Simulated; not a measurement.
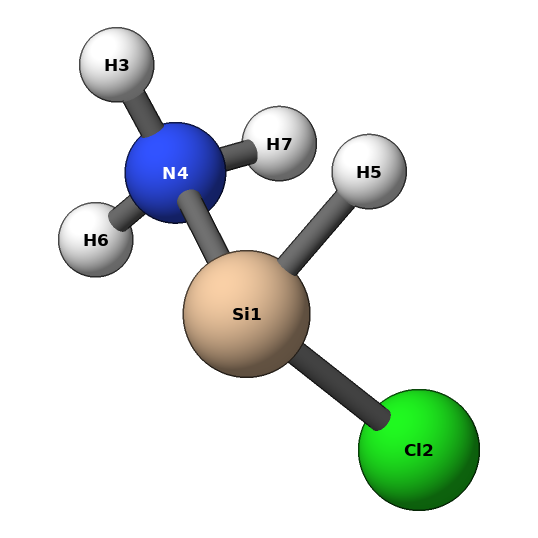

The questions are on Mulliken charges. The geometry was computed by an optimisation with PBE0-D4/def2-TZVP. Properties computed with RKS PBE0-D4/def2-TZVP.

Which atom carries the highest charge (most positive or least negative)?

H6, H7 (0.29 e).

And the lowest?

N4 (−0.50 e).

Give the Mulliken charges atom by atom.

| atom | value (e) |
| --- | --- |
| Si1 | 0.06 |
| Cl2 | −0.36 |
| H3 | 0.28 |
| N4 | −0.50 |
| H5 | −0.06 |
| H6 | 0.29 |
| H7 | 0.29 |

Mulliken values depend strongly on the basis set and can even reverse the polarity of a bond.

Timing: the PBE0-D4/def2-TZVP run behind this (7 atoms in its input) took 30 s (wall time) on 2 threads (processor not recorded). The program was a development build.
